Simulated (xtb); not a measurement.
# C2H3NO (SMILES [H]/N=C\C=O): GFN1-xTB

Aim: the energy change on altering one bond length of C2H3NO at GFN1-xTB, from 2 runs. 

The calculation is run with xtb 6.7.1.

13 further runs of the same task are left out: 13 set aside as unsound or not needed.

## 1. Starting point

The species is C2H3NO (7 atoms), meant as a singlet with charge 0. As SMILES, `[H]/N=C\C=O`. Geometry: relaxed at GFN2-xTB. This is one conformer, not always the lowest.

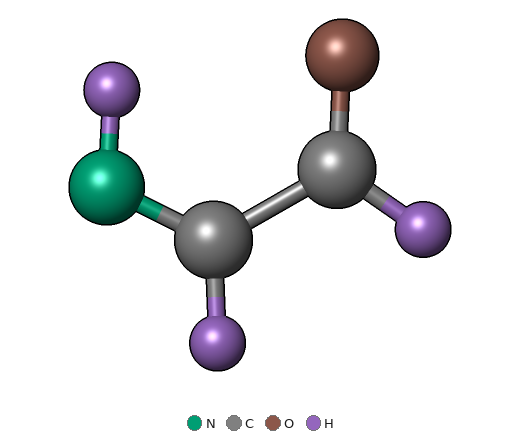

The structure, seen from a chosen angle (nitrogen teal, carbon grey, oxygen brown, hydrogen purple).

## 2. Energy and forces at GFN1-xTB

The input, coord:

```
$coord
     -1.866709260428      2.045363968250     -0.707664639150  n
     -0.275238610052      1.014556161789      0.716999886206  c
      1.053163266515     -1.410869524646      0.106523861645  c
      0.682606870737     -2.553379042333     -1.820033025150  o
     -2.174262187211      1.066939369964     -2.348098093415  h
      0.177993303679      1.920075126187      2.499162799818  h
      2.402465514020     -2.082704956473      1.553109210046  h
$end
```

Command:

```sh
$ xtb coord --grad --gfn 1 --parallel 1 | tee coord.out
```

Output:

```text
* xtb version 6.7.1
[...]
          :  # basis functions                  22          :
[...]
          :  # electrons                        22          :
[...]
          :  Hamiltonian                  GFN1-xTB          :
[...]
          :  net charge                          0          :
          :  unpaired electrons                  0          :
[...]
   *** convergence criteria satisfied after 10 iterations ***
[...]
         ::                     SUMMARY                     ::
         :::::::::::::::::::::::::::::::::::::::::::::::::::::
         :: total energy             -13.673542260754 Eh    ::
         :: gradient norm              0.018098523941 Eh/a0 ::
         :: HOMO-LUMO gap              2.461832714840 eV    ::
         ::.................................................::
         :: SCC energy               -13.822444813477 Eh    ::
         :: -> electrostatic           0.056257738020 Eh    ::
         :: repulsion energy           0.150545233344 Eh    ::
         :: dispersion energy         -0.001642680622 Eh    ::
         :: halogen bond corr.         0.000000000000 Eh    ::
         :: add. restraining           0.000000000000 Eh    ::
         :: total charge              -0.000000000000 e     ::
         :::::::::::::::::::::::::::::::::::::::::::::::::::::
[...]
        11        2.0000           -0.4406890             -11.9918 (HOMO)
        12                         -0.3502183              -9.5299 (LUMO)
[...]
     #   Z sym  total        # sym  WBO       # sym  WBO       # sym  WBO
 ---------------------------------------------------------------------------
     1   7 n    3.020 --     2 c    1.942     5 h    0.937
     2   6 c    3.968 --     1 n    1.942     3 c    0.995     6 h    0.971
     3   6 c    3.849 --     4 o    1.848     2 c    0.995     7 h    0.945
     4   8 o    2.026 --     3 c    1.848
     5   1 h    0.968 --     1 n    0.937
     6   1 h    1.013 --     2 c    0.971
     7   1 h    1.012 --     3 c    0.945
 ---------------------------------------------------------------------------
[...]
          | TOTAL ENERGY              -13.673542260754 Eh   |
          | GRADIENT NORM               0.018098523941 Eh/α |
          | HOMO-LUMO GAP               2.461832714840 eV   |
           -------------------------------------------------
[...]
```

Standard error:

```text
normal termination of xtb
```

Run time: 0.03 s. Hardware: 1 thread of AMD EPYC 9R14 (Zen 4), shared host.

## 3. The distorted shape, same level

The input, xcontrol:

```
$chrg 0
$spin 0
$end
```

The input, mol.coord:

```
$coord
     -2.662465372603      2.560781099563     -1.420015799089  n
     -0.275238610052      1.014556161789      0.716999886206  c
      1.053163266515     -1.410869524646      0.106523861645  c
      0.682606870737     -2.553379042333     -1.820033025150  o
     -2.970018299386      1.582356501277     -3.060449253354  h
      0.177993303679      1.920075126187      2.499162799818  h
      2.402465514020     -2.082704956473      1.553109210046  h
$end
```

Command:

```sh
$ xtb mol.coord --grad -I xcontrol --gfn1 > mol.out 2> xtb.err
```

Output:

```text
* xtb version 6.7.1
[...]
[WARNING] Please study the warnings concerning your input carefully
-1- prog_main_parseArguments: The use of '--gfn1' is discouraged, please use '--gfn 1' next time
########################################################################
[...]
          :  # basis functions                  22          :
[...]
          :  # electrons                        22          :
[...]
          :  Hamiltonian                  GFN1-xTB          :
[...]
          :  net charge                          0          :
          :  unpaired electrons                  0          :
[...]
   *** convergence criteria satisfied after 13 iterations ***
[...]
         ::                     SUMMARY                     ::
         :::::::::::::::::::::::::::::::::::::::::::::::::::::
         :: total energy             -13.508458141197 Eh    ::
         :: gradient norm              0.185481677583 Eh/a0 ::
         :: HOMO-LUMO gap              1.092100353048 eV    ::
         ::.................................................::
         :: SCC energy               -13.612964349527 Eh    ::
         :: -> electrostatic           0.056182312419 Eh    ::
         :: repulsion energy           0.106102826147 Eh    ::
         :: dispersion energy         -0.001596617817 Eh    ::
         :: halogen bond corr.         0.000000000000 Eh    ::
         :: add. restraining           0.000000000000 Eh    ::
         :: total charge               0.000000000000 e     ::
         :::::::::::::::::::::::::::::::::::::::::::::::::::::
[...]
        11        2.0000           -0.4492629             -12.2251 (HOMO)
        12                         -0.4091290             -11.1330 (LUMO)
[...]
     #   Z sym  total        # sym  WBO       # sym  WBO       # sym  WBO
 ---------------------------------------------------------------------------
     1   7 n    2.950 --     2 c    1.757     5 h    0.952     4 o    0.132
     2   6 c    3.925 --     1 n    1.757     3 c    1.105     6 h    0.985
     3   6 c    3.887 --     4 o    1.783     2 c    1.105     7 h    0.928
     4   8 o    2.023 --     3 c    1.783     1 n    0.132
     5   1 h    0.964 --     1 n    0.952
     6   1 h    1.011 --     2 c    0.985
     7   1 h    1.010 --     3 c    0.928
 ---------------------------------------------------------------------------
[...]
          | TOTAL ENERGY              -13.508458141197 Eh   |
          | GRADIENT NORM               0.185481677583 Eh/α |
          | HOMO-LUMO GAP               1.092100353048 eV   |
           -------------------------------------------------
[...]
```

Standard error:

```text
normal termination of xtb
```

It took 0.026 s on 1 thread of AMD EPYC 9R14 (Zen 4), shared host.

## 4. Outcome

Level: GFN1-xTB.

| quantity | value |
| --- | --- |
| first shape: total energy | -13.67354 Eh |
| first shape: dipole moment | 2.55 D |
| first shape: HOMO energy | -11.99 eV |
| first shape: LUMO energy | -9.53 eV |
| first shape: HOMO–LUMO gap | 2.46 eV |
| first shape: dispersion energy | -4.31 kJ/mol |
| first shape: largest force on an atom | 0.620 eV/Å |
| distorted shape: total energy | -13.50846 Eh |
| distorted shape: dipole moment | 2.50 D |
| distorted shape: HOMO energy | -12.23 eV |
| distorted shape: LUMO energy | -11.13 eV |
| distorted shape: HOMO–LUMO gap | 1.09 eV |
| distorted shape: dispersion energy | -4.19 kJ/mol |
| distorted shape: largest force on an atom | 7.292 eV/Å |
| energy change with the N1–C2 bond stretched from 1.255 to 1.883 Å | 4.492 eV |

In words: With the N1–C2 bond stretched from 1.255 to 1.883 Å the energy rises by 4.49 eV (104 kcal/mol). The first shape isn't relaxed at this level, so the change isn't measured from a minimum. The largest force (first shape) is 0.62 eV/Å: the shape isn't a stationary point for this species at this level.
